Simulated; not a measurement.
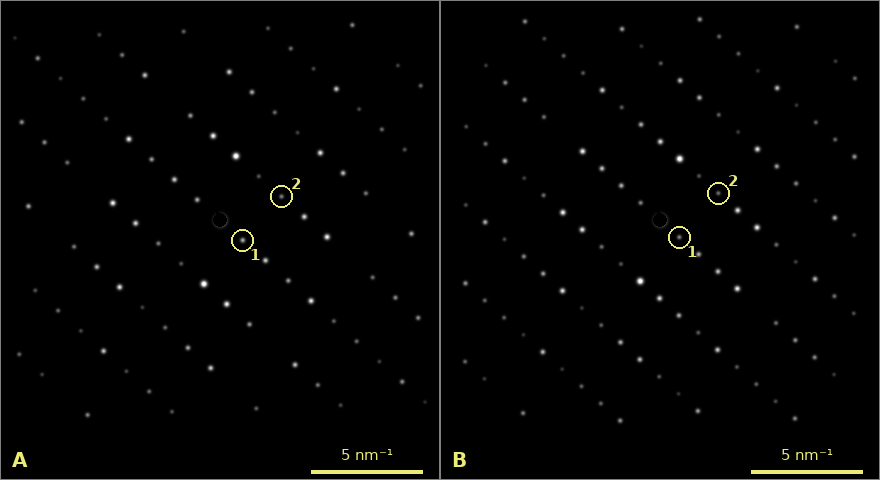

Kinematic electron diffraction patterns (200 kV, B = 0.5 Å², same scale) along [010] of the run's own cell, for the start and the end of one relaxation of SrLi2Sb2 with the program, DFT, PAW plane waves, pbe. k mesh 6×6×4. The start is a generated model structure, and the relaxation ends in the nearest stationary point of its symmetry, not necessarily the ground state. Spot 1 is 0 0 -1 and spot 2 is -1 0 -1 in both.

Start structure:

```
Sr Li Sb
1.0
     2.19348    3.79922    0.00000
    -2.19348    3.79922    0.00000
     0.00000    0.00000    7.28707
Sr Li Sb
1 2 2
Direct
  0.00000 0.00000 0.00000
  0.33330 0.33340 0.63080
  0.66670 0.66660 0.36920
  0.33330 0.33340 0.25080
  0.66670 0.66660 0.74920
```

Which pattern belongs to the start structure, and which to the relaxed one?

A is the start: its cell gives d(1) = 7.287 Å, d(2) = 3.369 Å and an angle of 62.5°. B is the relaxed structure, with d(1) = 8.583 Å (+17.8 %), d(2) = 3.454 Å (+2.5 %) and 66.3°.

Name reflections whose intensity changes strongly on relaxation.

0 0 5 fades out of sight; 1 0 4, 1 0 -4, 2 0 -4 come into sight; 0 0 1 goes from 14 to 5.9 % of the strongest spot; 1 0 6 goes from 7.1 to 16 % of the strongest spot; 0 0 3 goes from 10 to 21 % of the strongest spot.

What did the relaxation do to the structure and the energy?

The volume changed by +16.2 % to 28.21 Å³ an atom; with the mean shift removed, the atoms moved by up to 0.34 Å relative to the cell; the space group stayed P-3m1 (No. 164); the free energy fell by 130 meV an atom. Relaxed cell: a = 4.356 Å, b = 4.356 Å, c = 8.583 Å, α = 90.00°, β = 90.00°, γ = 60.00°.

A run of the calculation behind this (5 atoms in its input) took 60 s of wall time on 2 threads of Intel Xeon Platinum 8259CL (Skylake/Cascade Lake), with a peak memory of 0.52 GiB. Launch command: `dft run input.yaml --threads 2 --pin off --max-ram 3584MiB --backend cpu --events-out ev --progress --plain --runs-dir out`. The host was shared with other jobs. The program was a development build.
